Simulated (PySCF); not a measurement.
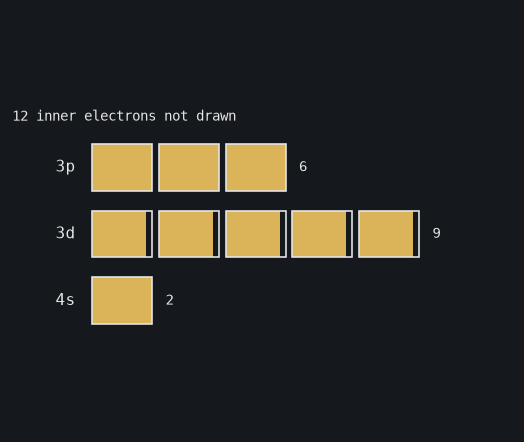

Fig. 1: The outer shells of the nominal configuration: a box for each of the 2l + 1 orbitals, shaded by the share of the shell that is filled, with the electron count at the right.

## Atomic calculation, with input and output: Cu

Cu, configuration 1s2 2s2 2p6 3s2 3p6 3d9 4s2, multiplicity 2. Computed at this level: unrestricted LDA, def2-TZVPPD, non-relativistic, point nucleus (PySCF).

**Results in brief**

- outcome: converged
- total energy: −1637.6320 hartree
- kinetic energy: 1637.1831 hartree
- ⟨S²⟩: 0.751
- ⟨L²⟩: 6.01
- SCF iterations: 7
- hardware: 1 CPU thread, shared host
- CPU time: 0.71 s (integrals apart)

**Remarks**

The driver held the occupations shell by shell, and empty d levels lie below the filled 4s. The script shown fixes the counts by irreducible representation only, so by itself it can fall to another configuration. This is not the ground configuration of the species.

**The input**
```python
from pyscf import gto, scf, dft, mp, cc
import basis_set_exchange as bse
mol = gto.M(atom="Cu 0 0 0", charge=0, spin=1, symmetry="D2h",
            basis=gto.basis.parse(bse.get_basis("def2-TZVPPD", elements=["Cu"], fmt="nwchem")))
mf = dft.UKS(mol, xc="LDA,VWN")
mf.irrep_nelec = {'Ag': (6, 5), 'B1g': (1, 1), 'B2g': (1, 1), 'B3g': (1, 1), 'B1u': (2, 2), 'B2u': (2, 2), 'B3u': (2, 2)}
mf.kernel()
```

The script is an equivalent of what the driver set up; the driver started from orbitals of its own, so the log can be shorter than this script's would be, and it computed the properties (radii, ⟨L²⟩, response) afterwards. It held the occupations shell by shell, which the script's counts by irreducible representation don't always enforce.

**Output (extracts)**
```
damping factor = 0
level_shift factor = 0
DIIS = <class 'pyscf.scf.diis.CDIIS'>
diis_start_cycle = 1
diis_space = 10
diis_damp = 0
SCF conv_tol = 1e-09
SCF conv_tol_grad = None
number electrons alpha = 15  beta = 14
XC functionals = LDA,VWN
    P. A. M. Dirac.,  Math. Proc. Cambridge Philos. Soc. 26, 376 (1930)
    F. Bloch.,  Z. Phys. 57, 545 (1929)
    S. H. Vosko, L. Wilk, and M. Nusair.,  Can. J. Phys. 58, 1200 (1980)
cycle= 1 E= -1637.60591350929  delta_E= -0.00492  |g|= 0.409  |ddm|= 0.468
cycle= 2 E= -1637.51431129159  delta_E= 0.0916  |g|= 0.888  |ddm|= 0.42
cycle= 3 E= -1637.63185131646  delta_E= -0.118  |g|= 0.022  |ddm|= 0.275
cycle= 4 E= -1637.63195500294  delta_E= -0.000104  |g|= 0.00425  |ddm|= 0.022
cycle= 5 E= -1637.63195841359  delta_E= -3.41e-06  |g|= 0.000127  |ddm|= 0.00297
cycle= 6 E= -1637.63195841732  delta_E= -3.73e-09  |g|= 5.11e-06  |ddm|= 0.000132
cycle= 7 E= -1637.63195841733  delta_E= -7.28e-12  |g|= 5.96e-07  |ddm|= 6.3e-06
converged SCF energy = -1637.63195841733  <S^2> = 0.75075434  2S+1 = 2.0007542
```

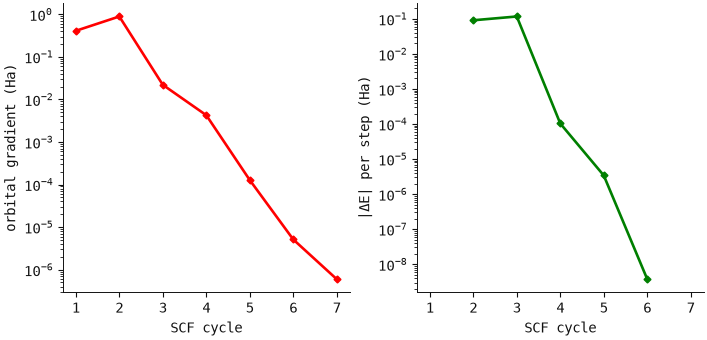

Fig. 2: Convergence: orbital gradient and change of the energy from step to step (the smallest changes aren't drawn) against the SCF cycle. The residual comes down, with one marked jump up, by a factor of about 2, at step 2. It goes from 0.41 to 6.0×10⁻⁷ in 7 steps.

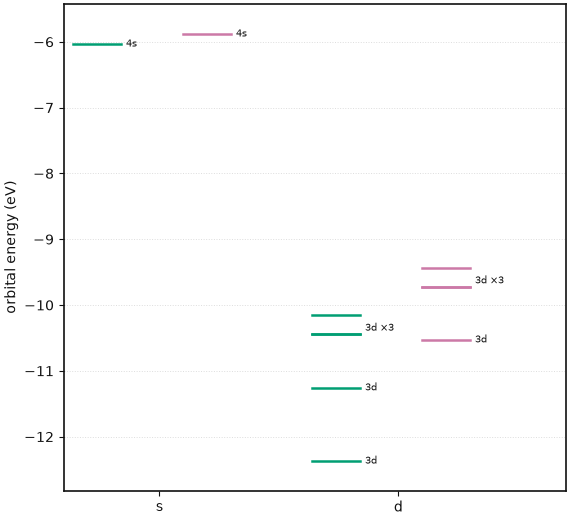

Fig. 3: Orbital energies of the mean field, from the top down to −12.4 eV, by angular momentum, α spin at the left of each column and β at the right; ×n counts the orbitals under one label. Empty levels that the record names by l alone aren't drawn. The highest filled orbital is 4s β at −5.88 eV, the lowest empty one d β at −10.1 eV.
